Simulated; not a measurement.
C3H9B

The calculation's input:

```
crystal:
  periodic: [false, false, false]
  atoms:
    - {symbol: B, position_ang: [-0.014262, 0.019786, -0.019209]}
    - {symbol: C, position_ang: [1.190783, 0.797444, 0.614727]}
    - {symbol: C, position_ang: [-1.372440, -0.069951, 0.760824]}
    - {symbol: H, position_ang: [-1.268803, -0.900225, 1.475690]}
    - {symbol: C, position_ang: [0.164082, -0.700445, -1.400921]}
    - {symbol: H, position_ang: [2.172453, 0.419827, 0.316655]}
    - {symbol: H, position_ang: [1.130383, 1.822279, 0.216669]}
    - {symbol: H, position_ang: [1.149154, 0.890884, 1.702799]}
    - {symbol: H, position_ang: [-1.577254, 0.813711, 1.372274]}
    - {symbol: H, position_ang: [-2.245563, -0.294142, 0.144240]}
    - {symbol: H, position_ang: [0.971164, -0.294802, -2.016301]}
    - {symbol: H, position_ang: [-0.750398, -0.765948, -1.995462]}
    - {symbol: H, position_ang: [0.450901, -1.738417, -1.171885]}
basis:
  gaussian: {orbitals: def2-TZVPP}
hamiltonian: {xc: pbe0, dispersion: d4}
output: {orbitals: {seedname: orbitals}}
```

Launched as:

```sh
dft run in.yaml --threads 4 --pin off --events-out ev --progress --plain --max-ram 9574MiB
```

The reactant side of a reaction path; geometry: PBE0-D4/def2-TZVP.

Method: RKS PBE0-D4/def2-TZVPP.

### What can the converged electron density and electron localisation function tell about the bonding?

C–B (1.57 Å): ρ at the midpoint is about 1.4 e/Å³; the ELF peaks at about 0.95 between the atoms, as expected for a covalent bond.

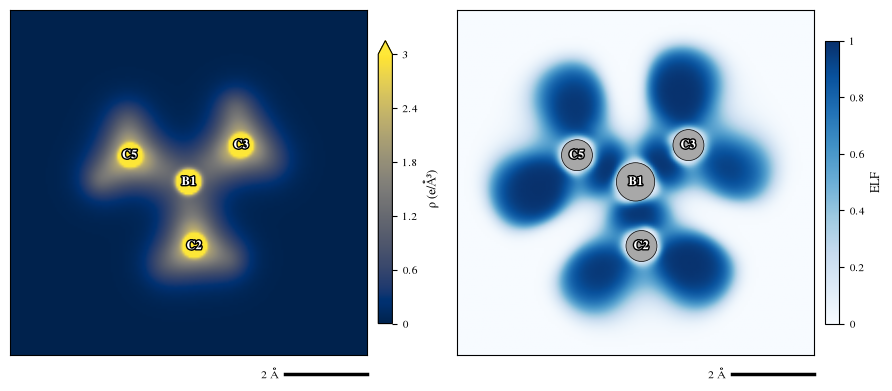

Computed electron density and electron localisation function on the plane of atoms C2, B1 and C3, in this order. Grey discs cover the atomic cores in the ELF map. 

A run of the PBE0-D4/def2-TZVPP calculation behind this (13 atoms in its input) took 2.3 s of wall time on 4 threads of Arm Neoverse V1. The host was shared with other jobs. The program was a development build.
